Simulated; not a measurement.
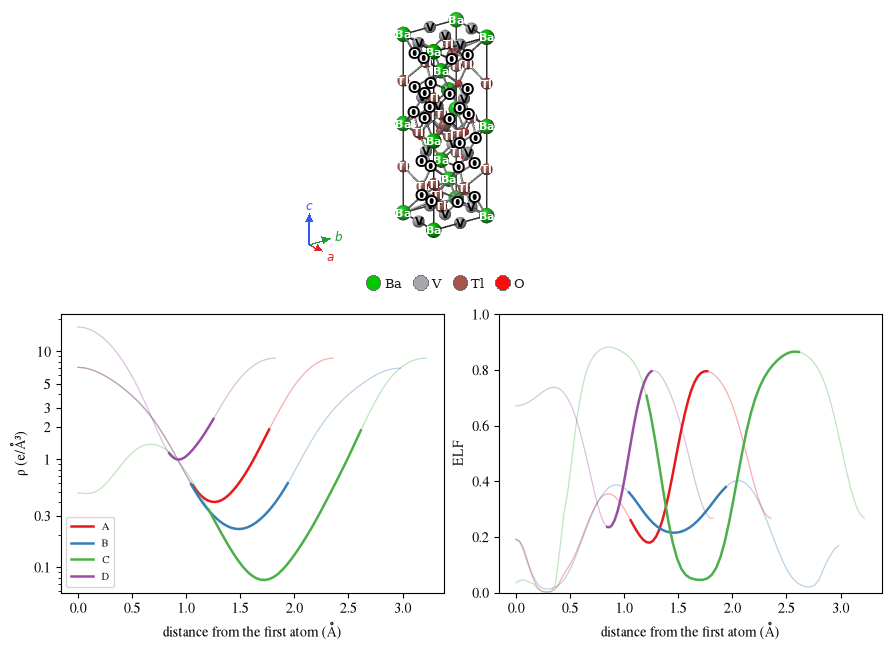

Figure 1: Ba2Tl5V3O12. Valence electron density and electron localisation function along straight lines between neighbouring atoms. Thin, pale parts lie inside the atomic spheres. The structure is drawn too.

Space group R-3m; a generated structure, not necessarily the stable one; not relaxed (largest force 0.5 eV/Å); computed pressure about −8 GPa in this cell; the SCF solution may not be the lowest one; PAW files of the earlier set (soft_1); spin-polarised.

Theory: Kohn-Sham DFT of a periodic cell, LDA, built-in PAW.

Core electrons are frozen (PAW), and the valence fields are smoothed inside the atomic spheres.

Which curve belongs to which contact (Ba–O, Tl–O, Tl–Tl and V–O)? The first atom named is at distance zero.

Answer. Curve A: Tl–O (2.36 Å): ρ at the midpoint is about 0.43 e/Å³; the ELF is about 0.20 at the midpoint: no localised pair shows between them. Curve B: Tl–Tl (2.98 Å): ρ is about 0.23 e/Å³ halfway; the ELF is about 0.20 at the midpoint; no shared electron pair shows on this line. Curve C: Ba–O (3.22 Å): ρ at the midpoint is about 0.08 e/Å³; the ELF is about 0.05 at the midpoint (no shared electron pair shows on this line). Curve D: V–O (1.82 Å): ρ is about 1 e/Å³ halfway; the ELF peaks at about 0.80 in the valence shell of O, 0.5 Å from its nucleus, and is about 0.25 at the midpoint: no localised pair shows between them.

The LDA band structure behind this (22 atoms in its input) needed 38 s on 8 threads of Intel Xeon 6975P-C (Granite Rapids), with a peak memory of 5.7 GiB. Launch command: `dft run input.yaml --threads 8 --pin off --max-ram 20480MiB --backend cpu --events-out ev --progress --plain --runs-dir out`. The host was shared, and the program was a development build.
